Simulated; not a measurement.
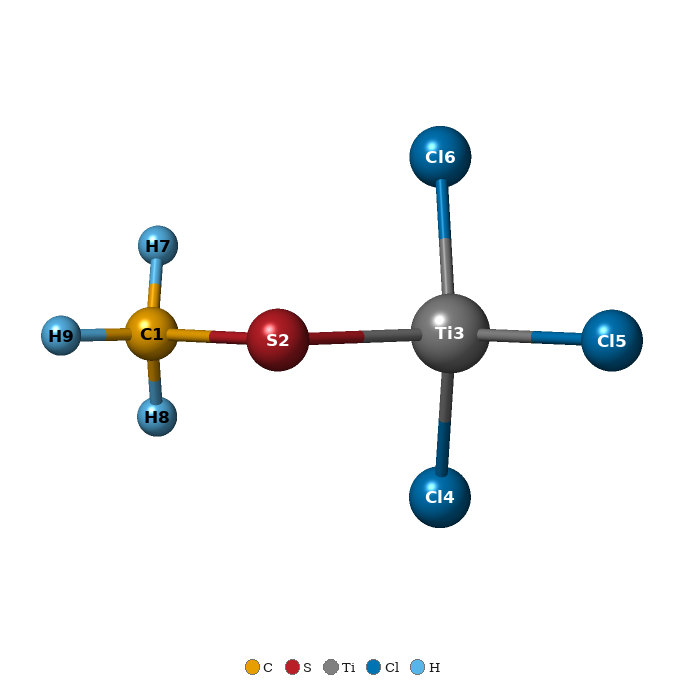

Charge 0, singlet. Sticks follow a distance rule. Harmonic vibrations computed with RKS PBE0-D4/def2-TZVP at a stationary point of the same level.

Is this a minimum or a saddle point?

A minimum: no imaginary frequency, and the lowest mode lies at 28 cm⁻¹.

List the wavenumbers.

21 modes: 28, 86, 91, 110, 115, 124, 136, 156, 382, 478, 492, 514, 710, 960, 962, 1340, 1461, 1466, 3068, 3164, 3169 cm⁻¹.

Time and hardware: a run of the PBE0-D4/def2-TZVP vibrational analysis behind this (9 atoms in its input) took 2.2 min of wall time on 8 threads of Arm Neoverse V2. The host was shared, and the program was a development build.
